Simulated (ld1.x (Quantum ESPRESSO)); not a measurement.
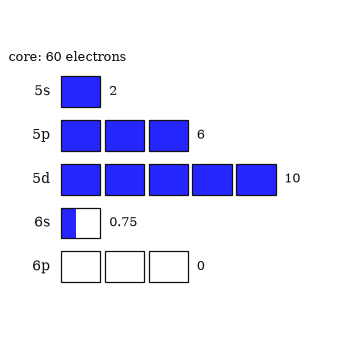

The valence shells of the reference configuration: a box for each of the 2l + 1 orbitals, shaded by the share of the shell that is filled, with the electron count at the right.

**Pseudopotential generation for Au (part 1 of 2)**

System: gold (Au, Z = 79), core [Kr] 4d10 4f14, reference valence 5s2 5p6 5d10 6s0.75 6p0 (an ion of charge +0.25), valence charge 19.
Method: PAW potential, LDA (PZ), scalar-relativistic, made with ld1.x (Quantum ESPRESSO) 7.5.

### The input
```
 &input
   title='Au', zed=79., rel=1, dft='PZ', iswitch=3,
   config='[Xe] 4f14 5d10 6s0.75 6p0',
   nld=3, rlderiv=2.45, eminld=-10.0, emaxld=5.0, deld=0.04
 /
 &inputp
   pseudotype=3, lpaw=.true., tm=.true., lloc=-1, rcloc=1.50,
   nlcc=.true., new_core_ps=.true.,
   which_augfun='GAUSS', rmatch_augfun=0.95,
   file_pseudopw='Au.UPF', file_wfcaegen='ae.wfc', file_wfcncgen='nc.wfc', file_beta='beta', file_chi='chi', file_wfcusgen='us.wfc'
 /
6
5S  1  0   2.00   0.00  1.20  1.25  0.0
6S  2  0   0.75   0.00  1.20  1.25  0.0
5P  2  1   6.00   0.00  1.40  1.85  0.0
6P  3  1   0.00   0.00  1.40  1.85  0.0
5D  3  2  10.00   0.00  2.10  2.25  0.0
5D  3  2   0.00   3.70  2.10  2.25  0.0
 &test
   configts(1)='5s2 5p6 5d10 6s0.75 6p0'
 /
```

### Input of the test run
```
 &input
   title='Au', zed=79., rel=1, dft='PZ', iswitch=2,
   config='[Xe] 4f14 5d10 6s0.75 6p0'
 /
 &test
   file_pseudo='Au.UPF', nconf=10,
   configts(1)='5s2 5p6 5d10 6s0.75 6p0',
   configts(2)='5s2 5p6 5d10 6s1 6p0',
   configts(3)='5s2 5p6 5d10 6s0 6p0',
   configts(4)='5s2 5p6 5d9 6s0 6p0',
   configts(5)='5s2 5p6 5d10 6s0.5 6p0',
   configts(6)='5s2 5p6 5d9 6s1 6p1',
   configts(7)='5s1 5p6 5d10 6s1 6p0',
   configts(8)='5s2 5p6 5d9 6s2 6p0',
   configts(9)='5s2 5p6 5d10 6s0.75 6p0', lsdts(9)=1,
   configts(10)='5s2 5p6 5d10 6s1 6p0', lsdts(10)=1
 /
```

Launched with:
```bash
ld1.x < Au.in > Au.out
```

### Log
```
     Program LD1 v.7.5
     --------------------------- All-electron run ----------------------------

     Au
     scalar relativistic calculation

     atomic number is 79.00
     dft =PZ   lsd =0 sic =0 latt =0  beta=0.20 tr2=1.0E-14
     Exchange-correlation= PZ
                           (   1   1   0   0   0   0   0)
     mesh =1279 r(mesh) = 100.03820 a.u. xmin = -7.00 dx = 0.01250
     1 Ry =  13.60569312 eV, c = 137.03599908

     n l     nl                  e(Ry)          e(Ha)          e(eV)
     1 0     1S 1( 2.00)     -5933.2282     -2966.6141    -80725.6825
     2 0     2S 1( 2.00)     -1047.0645      -523.5322    -14246.0381
     2 1     2P 1( 6.00)      -905.4608      -452.7304    -12319.4212
     3 0     3S 1( 2.00)      -247.2229      -123.6114     -3363.6383
     3 1     3P 1( 6.00)      -206.1619      -103.0810     -2804.9757
     4 0     4S 1( 2.00)       -53.7276       -26.8638      -731.0012
     4 1     4P 1( 6.00)       -40.2611       -20.1305      -547.7802
     3 2     3D 1(10.00)      -162.2558       -81.1279     -2207.6027
     5 0     5S 1( 2.00)        -8.1440        -4.0720      -110.8052
     5 1     5P 1( 6.00)        -4.5641        -2.2821       -62.0980
     4 2     4D 1(10.00)       -24.0996       -12.0498      -327.8919
     4 3     4F 1(14.00)        -6.1450        -3.0725       -83.6070
     5 2     5D 1(10.00)        -0.6715        -0.3358        -9.1365
     6 0     6S 1( 0.75)        -0.5797        -0.2899        -7.8877
     6 1     6P 1( 0.00)        -0.1664        -0.0832        -2.2635

     final scf error:  7.5E-15 reached in  31 iterations

     Etot =  -38002.612325 Ry,  -19001.306163 Ha, -517051.881172 eV

     Ekin =   42520.736259 Ry,   21260.368130 Ha,  578524.088909 eV
     Encl =  -94578.705224 Ry,  -47289.352612 Ha,-1286808.839244 eV
     Eh   =   14758.877394 Ry,    7379.438697 Ha,  200804.756660 eV
     Exc  =    -703.520755 Ry,    -351.760377 Ha,   -9571.887498 eV

     normalization and overlap integrals

     s(1S/1S) =  1.000000  <r> =   0.0169  <r2> =    0.0004  r(max) =   0.0104
     s(2S/2S) =  1.000000  <r> =   0.0712  <r2> =    0.0060  r(max) =   0.0604
     s(2P/2P) =  1.000000  <r> =   0.0643  <r2> =    0.0050  r(max) =   0.0501
     s(3S/3S) =  1.000000  <r> =   0.1840  <r2> =    0.0387  r(max) =   0.1704
     s(3P/3P) =  1.000000  <r> =   0.1852  <r2> =    0.0398  r(max) =   0.1683
     s(4S/4S) =  1.000000  <r> =   0.4073  <r2> =    0.1872  r(max) =   0.3841
     s(4P/4P) =  1.000000  <r> =   0.4339  <r2> =    0.2140  r(max) =   0.4038
     s(3D/3D) =  1.000000  <r> =   0.1677  <r2> =    0.0329  r(max) =   0.1378
     s(5S/5S) =  1.000000  <r> =   0.9258  <r2> =    0.9623  r(max) =   0.8441
     s(5P/5P) =  1.000000  <r> =   1.0721  <r2> =    1.3021  r(max) =   0.9565
     s(4D/4D) =  1.000000  <r> =   0.4586  <r2> =    0.2431  r(max) =   0.4088
     s(4F/4F) =  1.000000  <r> =   0.4987  <r2> =    0.3016  r(max) =   0.3746
     s(5D/5D) =  1.000000  <r> =   1.6102  <r2> =    3.1310  r(max) =   1.2129
     s(6S/6S) =  1.000000  <r> =   2.7722  <r2> =    8.8034  r(max) =   2.2946
     s(6P/6P) =  1.000000  <r> =   4.2495  <r2> =   21.2666  r(max) =   3.2971

     ------------------------ End of All-electron run ------------------------

     --------------------- Generating PAW atomic setup --------------------

      Generating local potential from pseudized AE potential:
      Matching radius rcloc =   1.5000

      Local pseudo, rcloc= 1.500 Estimated cut-off energy=    11.26 Ry

      Computing core charge for nlcc:

       r > 0.74 : true rho core
      Core charge pseudized with two Bessel functions
      Integrated core pseudo-charge :  32.04
      Wfc-us  5S rcutus= 1.259  Estimated cut-off energy=    33.43 Ry
      Wfc-us  6S rcutus= 1.259  Estimated cut-off energy=    61.82 Ry
      Wfc-us  5P rcutus= 1.832  Estimated cut-off energy=    25.96 Ry
      Wfc-us  6P rcutus= 1.832  Estimated cut-off energy=    48.26 Ry
      Wfc-us  5D rcutus= 2.238  Estimated cut-off energy=    23.54 Ry
      Wfc-us  5D rcutus= 2.238  Estimated cut-off energy=    21.80 Ry

     Required augmentation: GAUSS   radius:    0.950000
     Message from routine us2paw:
     GAUSS augmentation functions are ususally harder than BESSEL; use BESSEL instead unless you have discontinuity in local potential

     Estimated PAW energy = -941.346800 Ryd

     The PAW screened D coefficients
    16.97931     5.00792     0.00000     0.00000     0.00000     0.00000
     5.00792     1.50589     0.00000     0.00000     0.00000     0.00000
     0.00000     0.00000    -0.31477     1.62127     0.00000     0.00000
     0.00000     0.00000     1.62127     0.77031     0.00000     0.00000
     0.00000     0.00000     0.00000     0.00000    -0.34904     0.04170
     0.00000     0.00000     0.00000     0.00000     0.04170     0.59101

     The PAW descreened D coefficients (US)
    -1.77191    -0.64776     0.00000     0.00000     0.00000     0.00000
    -0.64776    -0.22323     0.00000     0.00000     0.00000     0.00000
     0.00000     0.00000     6.96399    -2.36559     0.00000     0.00000
     0.00000     0.00000    -2.36559    -2.74783     0.00000     0.00000
     0.00000     0.00000     0.00000     0.00000     8.73916     6.97521
     0.00000     0.00000     0.00000     0.00000     6.97521     3.68832

     ------------------- End of pseudopotential generation -------------------

     --------------------------- All-electron run ----------------------------

     Au
     scalar relativistic calculation

     atomic number is 79.00
     dft = SLA  PZ   NOGX NOGC   lsd =0 sic =0 latt =0  beta=0.20 tr2=1.0E-14
     Exchange-correlation=  SLA  PZ   NOGX NOGC
                           (   1   1   0   0   0   0   0)
     mesh =1279 r(mesh) = 100.03820 a.u. xmin = -7.00 dx = 0.01250
     1 Ry =  13.60569312 eV, c = 137.03599908

     n l     nl                  e(Ry)          e(Ha)          e(eV)
     1 0     1S 1( 2.00)     -5933.2282     -2966.6141    -80725.6825
     2 0     2S 1( 2.00)     -1047.0645      -523.5322    -14246.0381
     2 1     2P 1( 6.00)      -905.4608      -452.7304    -12319.4212
     3 0     3S 1( 2.00)      -247.2229      -123.6114     -3363.6383
     3 1     3P 1( 6.00)      -206.1619      -103.0810     -2804.9757
     4 0     4S 1( 2.00)       -53.7276       -26.8638      -731.0012
     4 1     4P 1( 6.00)       -40.2611       -20.1305      -547.7802
     3 2     3D 1(10.00)      -162.2558       -81.1279     -2207.6027
     5 0     5S 1( 2.00)        -8.1440        -4.0720      -110.8052
     5 1     5P 1( 6.00)        -4.5641        -2.2821       -62.0980
     4 2     4D 1(10.00)       -24.0996       -12.0498      -327.8919
     4 3     4F 1(14.00)        -6.1450        -3.0725       -83.6070
     5 2     5D 1(10.00)        -0.6715        -0.3358        -9.1365
     6 0     6S 1( 0.75)        -0.5797        -0.2899        -7.8877
     6 1     6P 1( 0.00)        -0.1664        -0.0832        -2.2635

     final scf error:  7.5E-15 reached in  31 iterations

     Etot =  -38002.612325 Ry,  -19001.306163 Ha, -517051.881172 eV

     Ekin =   42520.736259 Ry,   21260.368130 Ha,  578524.088909 eV
     Encl =  -94578.705224 Ry,  -47289.352612 Ha,-1286808.839244 eV
     Eh   =   14758.877394 Ry,    7379.438697 Ha,  200804.756660 eV
     Exc  =    -703.520755 Ry,    -351.760377 Ha,   -9571.887498 eV

     normalization and overlap integrals

     s(1S/1S) =  1.000000  <r> =   0.0169  <r2> =    0.0004  r(max) =   0.0104
     s(2S/2S) =  1.000000  <r> =   0.0712  <r2> =    0.0060  r(max) =   0.0604
     s(2P/2P) =  1.000000  <r> =   0.0643  <r2> =    0.0050  r(max) =   0.0501
     s(3S/3S) =  1.000000  <r> =   0.1840  <r2> =    0.0387  r(max) =   0.1704
     s(3P/3P) =  1.000000  <r> =   0.1852  <r2> =    0.0398  r(max) =   0.1683
     s(4S/4S) =  1.000000  <r> =   0.4073  <r2> =    0.1872  r(max) =   0.3841
     s(4P/4P) =  1.000000  <r> =   0.4339  <r2> =    0.2140  r(max) =   0.4038
     s(3D/3D) =  1.000000  <r> =   0.1677  <r2> =    0.0329  r(max) =   0.1378
     s(5S/5S) =  1.000000  <r> =   0.9258  <r2> =    0.9623  r(max) =   0.8441
     s(5P/5P) =  1.000000  <r> =   1.0721  <r2> =    1.3021  r(max) =   0.9565
     s(4D/4D) =  1.000000  <r> =   0.4586  <r2> =    0.2431  r(max) =   0.4088
     s(4F/4F) =  1.000000  <r> =   0.4987  <r2> =    0.3016  r(max) =   0.3746
     s(5D/5D) =  1.000000  <r> =   1.6102  <r2> =    3.1310  r(max) =   1.2129
     s(6S/6S) =  1.000000  <r> =   2.7722  <r2> =    8.8034  r(max) =   2.2946
     s(6P/6P) =  1.000000  <r> =   4.2495  <r2> =   21.2666  r(max) =   3.2971

     ------------------------ End of All-electron run ------------------------

     Computing logarithmic derivative in   2.45794
     Computing logarithmic derivative in   2.45794
     Computing the partial wave expansion
     R is outside the sphere for l=    0 j= 0.00
     R is outside the sphere for l=    0 j= 0.00
     R is outside the sphere for l=    1 j= 0.00
     R is outside the sphere for l=    1 j= 0.00
     R is outside the sphere for l=    2 j= 0.00
     R is outside the sphere for l=    2 j= 0.00

     ---------------------- Testing the pseudopotential ----------------------

     Au
     scalar relativistic calculation

     atomic number is 79.00   valence charge is 19.00
     dft = SLA  PZ   NOGX NOGC   lsd =0 sic =0 latt =0  beta=0.20 tr2=1.0E-14
     mesh =1279 r(mesh) = 100.03820 xmin = -7.00 dx = 0.01250

     n l     nl             e AE (Ry)        e PS (Ry)    De AE-PS (Ry)
     1 0     5S   1( 2.00)       -8.14403       -8.14399       -0.00004
     2 1     5P   1( 6.00)       -4.56412       -4.56409       -0.00003
     3 2     5D   1(10.00)       -0.67152       -0.67151       -0.00001
     2 0     6S   1( 0.75)       -0.57974       -0.57973       -0.00001
     3 1     6P   1( 0.00)       -0.16637       -0.16636       -0.00000

     eps = 1.2E-15  iter =  9

     Etot =  -38002.612325 Ry,  -19001.306163 Ha, -517051.881172 eV
     Etotps =  -941.346780 Ry,    -470.673390 Ha,  -12807.675410 eV

     Ekin =     463.943028 Ry,     231.971514 Ha,    6312.266463 eV
     Encl =    -932.563035 Ry,    -466.281518 Ha,  -12688.166479 eV
     Ehrt =     230.794123 Ry,     115.397062 Ha,    3140.114018 eV
     Ecxc =    -703.520896 Ry,    -351.760448 Ha,   -9571.889412 eV
     (Ecc =    -144.170870 Ry,     -72.085435 Ha,   -1961.544619 eV)

     ---------------------- End of pseudopotential test ----------------------
```

### Output of the test run (extracts)
```
     ---------------------- Testing the pseudopotential ----------------------

     Au
     scalar relativistic calculation

     atomic number is 79.00   valence charge is 19.00
     dft =SLA  PZ   NOGX NOGC   lsd =0 sic =0 latt =0  beta=0.20 tr2=1.0E-14
     mesh =1279 r(mesh) = 100.03820 xmin = -7.00 dx = 0.01250

     n l     nl             e AE (Ry)        e PS (Ry)    De AE-PS (Ry)
     1 0     5S   1( 2.00)       -8.14403       -8.14399       -0.00004
     2 1     5P   1( 6.00)       -4.56412       -4.56409       -0.00003
     3 2     5D   1(10.00)       -0.67152       -0.67151       -0.00001
     2 0     6S   1( 0.75)       -0.57974       -0.57973       -0.00001
     3 1     6P   1( 0.00)       -0.16637       -0.16636       -0.00000

     eps = 1.5E-15  iter =  9

     Etot =  -38002.612326 Ry,  -19001.306163 Ha, -517051.881173 eV
     Etotps =  -941.346780 Ry,    -470.673390 Ha,  -12807.675410 eV

     Ekin =     463.943029 Ry,     231.971514 Ha,    6312.266474 eV
     Encl =    -932.563036 Ry,    -466.281518 Ha,  -12688.166489 eV
     Ehrt =     230.794123 Ry,     115.397062 Ha,    3140.114018 eV
     Ecxc =    -703.520896 Ry,    -351.760448 Ha,   -9571.889412 eV
     (Ecc =    -144.170870 Ry,     -72.085435 Ha,   -1961.544619 eV)

     ---------------------- End of pseudopotential test ----------------------

     ---------------------- Testing the pseudopotential ----------------------

     Au
     scalar relativistic calculation

     atomic number is 79.00   valence charge is 19.00
     dft =SLA  PZ   NOGX NOGC   lsd =0 sic =0 latt =0  beta=0.20 tr2=1.0E-14
     mesh =1279 r(mesh) = 100.03820 xmin = -7.00 dx = 0.01250

     n l     nl             e AE (Ry)        e PS (Ry)    De AE-PS (Ry)
     1 0     5S   1( 2.00)       -7.99519       -7.99534        0.00015
     2 1     5P   1( 6.00)       -4.41443       -4.41435       -0.00009
     3 2     5D   1(10.00)       -0.52309       -0.52306       -0.00003
     2 0     6S   1( 1.00)       -0.44762       -0.44765        0.00003
     3 1     6P   1( 0.00)       -0.06516       -0.06524        0.00008

     eps = 1.1E-15  iter = 18

     Etot =  -38002.740594 Ry,  -19001.370297 Ha, -517053.626358 eV
     Etotps =  -941.475106 Ry,    -470.737553 Ha,  -12809.421382 eV
     dEtot_ae =      -0.128269 Ry
     dEtot_ps =      -0.128327 Ry,   Delta E=       0.000058 Ry

     Ekin =     464.181119 Ry,     232.090560 Ha,    6315.505863 eV
     Encl =    -935.649713 Ry,    -467.824856 Ha,  -12730.162865 eV
     Ehrt =     233.620017 Ry,     116.810008 Ha,    3178.562254 eV
     Ecxc =    -703.626529 Ry,    -351.813265 Ha,   -9573.326633 eV
     (Ecc =    -144.170870 Ry,     -72.085435 Ha,   -1961.544619 eV)

     ---------------------- End of pseudopotential test ----------------------

     ---------------------- Testing the pseudopotential ----------------------

     Au
     scalar relativistic calculation

     atomic number is 79.00   valence charge is 19.00
     dft =SLA  PZ   NOGX NOGC   lsd =0 sic =0 latt =0  beta=0.20 tr2=1.0E-14
     mesh =1279 r(mesh) = 100.03820 xmin = -7.00 dx = 0.01250

     n l     nl             e AE (Ry)        e PS (Ry)    De AE-PS (Ry)
     1 0     5S   1( 2.00)       -8.62498       -8.62430       -0.00068
     2 1     5P   1( 6.00)       -5.04736       -5.04742        0.00006
     3 2     5D   1(10.00)       -1.14806       -1.14804       -0.00001
     2 0     6S   1( 0.00)       -0.99979       -0.99966       -0.00013
     3 1     6P   1( 0.00)       -0.50634       -0.50589       -0.00045

     eps = 1.0E-14  iter = 14

     Etot =  -38002.022189 Ry,  -19001.011095 Ha, -517043.851962 eV
     Etotps =  -940.756491 Ry,    -470.378246 Ha,  -12799.644124 eV
     dEtot_ae =       0.590136 Ry
     dEtot_ps =       0.590289 Ry,   Delta E=      -0.000152 Ry

     Ekin =     463.022406 Ry,     231.511203 Ha,    6299.740768 eV
     Encl =    -922.513922 Ry,    -461.256961 Ha,  -12551.441319 eV
     Ehrt =     221.915531 Ry,     110.957766 Ha,    3019.314617 eV
     Ecxc =    -703.180507 Ry,    -351.590254 Ha,   -9567.258190 eV
     (Ecc =    -144.170870 Ry,     -72.085435 Ha,   -1961.544619 eV)

     ---------------------- End of pseudopotential test ----------------------

     ---------------------- Testing the pseudopotential ----------------------

     Au
     scalar relativistic calculation

     atomic number is 79.00   valence charge is 19.00
     dft =SLA  PZ   NOGX NOGC   lsd =0 sic =0 latt =0  beta=0.20 tr2=1.0E-14
     mesh =1279 r(mesh) = 100.03820 xmin = -7.00 dx = 0.01250

     n l     nl             e AE (Ry)        e PS (Ry)    De AE-PS (Ry)
     1 0     5S   1( 2.00)       -9.58870       -9.58685       -0.00185
     2 1     5P   1( 6.00)       -5.99844       -5.99668       -0.00176
     3 2     5D   1( 9.00)       -2.03052       -2.02969       -0.00083
     2 0     6S   1( 0.00)       -1.70315       -1.70302       -0.00013
     3 1     6P   1( 0.00)       -1.08926       -1.08981        0.00055

     eps = 5.7E-15  iter = 16

     Etot =  -38000.441906 Ry,  -19000.220953 Ha, -517022.351110 eV
     Etotps =  -939.176342 Ry,    -469.588171 Ha,  -12778.145095 eV
     dEtot_ae =       2.170420 Ry
     dEtot_ps =       2.170438 Ry,   Delta E=      -0.000018 Ry

     Ekin =     462.264153 Ry,     231.132076 Ha,    6289.424201 eV
     Encl =    -904.804528 Ry,    -452.402264 Ha,  -12310.492748 eV
     Ehrt =     205.648143 Ry,     102.824071 Ha,    2797.985523 eV
     Ecxc =    -702.284109 Ry,    -351.142054 Ha,   -9555.062072 eV
     (Ecc =    -144.170870 Ry,     -72.085435 Ha,   -1961.544619 eV)

     ---------------------- End of pseudopotential test ----------------------

     ---------------------- Testing the pseudopotential ----------------------

     Au
     scalar relativistic calculation

     atomic number is 79.00   valence charge is 19.00
     dft =SLA  PZ   NOGX NOGC   lsd =0 sic =0 latt =0  beta=0.20 tr2=1.0E-14
     mesh =1279 r(mesh) = 100.03820 xmin = -7.00 dx = 0.01250

     n l     nl             e AE (Ry)        e PS (Ry)    De AE-PS (Ry)
     1 0     5S   1( 2.00)       -8.29894       -8.29870       -0.00024
     2 1     5P   1( 6.00)       -4.71984       -4.71986        0.00002
     3 2     5D   1(10.00)       -0.82550       -0.82549       -0.00000
     2 0     6S   1( 0.50)       -0.71616       -0.71611       -0.00005
     3 1     6P   1( 0.00)       -0.27471       -0.27459       -0.00012

     eps = 3.0E-15  iter = 13

     Etot =  -38002.450479 Ry,  -19001.225240 Ha, -517049.679143 eV
     Etotps =  -941.184887 Ry,    -470.592444 Ha,  -12805.472749 eV
     dEtot_ae =       0.161846 Ry
     dEtot_ps =       0.161893 Ry,   Delta E=      -0.000046 Ry

     Ekin =     463.670535 Ry,     231.835267 Ha,    6308.559004 eV
     Encl =    -929.338298 Ry,    -464.669149 Ha,  -12644.291688 eV
     Ehrt =     227.893698 Ry,     113.946849 Ha,    3100.651720 eV
     Ecxc =    -703.410822 Ry,    -351.705411 Ha,   -9570.391785 eV
     (Ecc =    -144.170870 Ry,     -72.085435 Ha,   -1961.544619 eV)

     ---------------------- End of pseudopotential test ----------------------

     ---------------------- Testing the pseudopotential ----------------------

     Au
     scalar relativistic calculation

     atomic number is 79.00   valence charge is 19.00
     dft =SLA  PZ   NOGX NOGC   lsd =0 sic =0 latt =0  beta=0.20 tr2=1.0E-14
     mesh =1279 r(mesh) = 100.03820 xmin = -7.00 dx = 0.01250

     n l     nl             e AE (Ry)        e PS (Ry)    De AE-PS (Ry)
     1 0     5S   1( 2.00)       -8.36021       -8.35787       -0.00234
     2 1     5P   1( 6.00)       -4.76834       -4.76208       -0.00627  !
     3 2     5D   1( 9.00)       -0.81985       -0.81606       -0.00379
     2 0     6S   1( 1.00)       -0.61980       -0.61917       -0.00063
     3 1     6P   1( 1.00)       -0.16832       -0.16946        0.00114

     eps = 5.0E-15  iter = 16

     Etot =  -38002.188061 Ry,  -19001.094031 Ha, -517046.108761 eV
     Etotps =  -940.924489 Ry,    -470.462244 Ha,  -12801.929844 eV
     dEtot_ae =       0.424264 Ry
     dEtot_ps =       0.422291 Ry,   Delta E=       0.001973 Ry

     Ekin =     466.126965 Ry,     233.063482 Ha,    6341.980441 eV
     Encl =    -931.484103 Ry,    -465.742051 Ha,  -12673.486850 eV
     Ehrt =     227.638431 Ry,     113.819216 Ha,    3097.178637 eV
     Ecxc =    -703.205782 Ry,    -351.602891 Ha,   -9567.602073 eV
     (Ecc =    -144.170870 Ry,     -72.085435 Ha,   -1961.544619 eV)

     ---------------------- End of pseudopotential test ----------------------
```

(Continued in part 2.) Outcome of the run: generated, but the overlap operator is not positive, so unusable.

The run behind this took 2.7 s of wall time on one thread (processor not recorded).
